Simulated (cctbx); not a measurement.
# Structure factors of NiS: free atoms against the crystal

NiS, hexagonal, space group P6₃/mmc (No. 194), a = 3.467 Å and c = 5.183 Å. Static structure factors of the conventional cell, from a density by PBE in GPAW (a 450 eV cutoff and 6 × 6 × 4 k-points), are set against those of free spherical atoms at the same places. The cell and the atoms were relaxed with PBE first. The run is spin-polarised and started ferromagnetic.

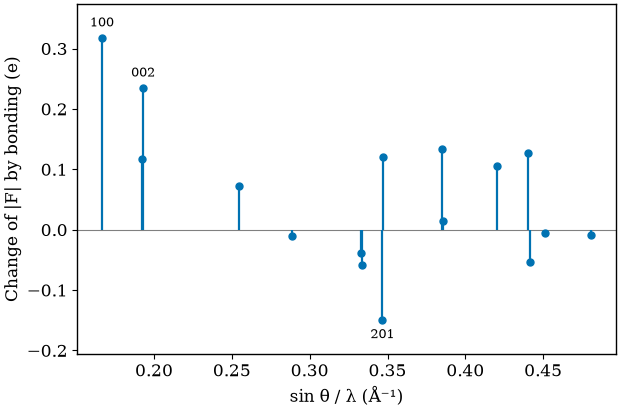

Among the reflections shown the largest change is on 100: |F| goes from 34.57 to 34.88 e, a change of +0.9 %.

```
reflection  d (Å)  free atoms (e)  crystal (e)  change (e)
       100  3.003           34.57        34.88       0.318
       101  2.598           19.63        19.75       0.117
       002  2.591           22.02        22.26       0.235
       102  1.962           50.06        50.14       0.073
       110  1.734           56.41        56.40      −0.010
       200  1.501           26.46        26.42      −0.039
       103  1.498           14.85        14.79      −0.059
       201  1.442           14.58        14.43      −0.150
```

Unless a measurement is named, the values are calculated.

Wall times in the study that this comes from, which may hold more runs than are used here (NiS), on shared hosts:

| program | run | level | atoms | k-mesh | cutoff | hardware | wall time |
| --- | --- | --- | --- | --- | --- | --- | --- |
| GPAW | SCF and density | PBE, spin-polarised | 4 | 6×6×4 | 450 eV | 4 MPI ranks of Arm Neoverse N1 | 36 s |
| cctbx | structure factors | – | – | – | – | 1 thread of Arm Neoverse N1 | 0.43 s |

Each time is that of one step. Some steps read the files of earlier runs, which need not all be listed here.
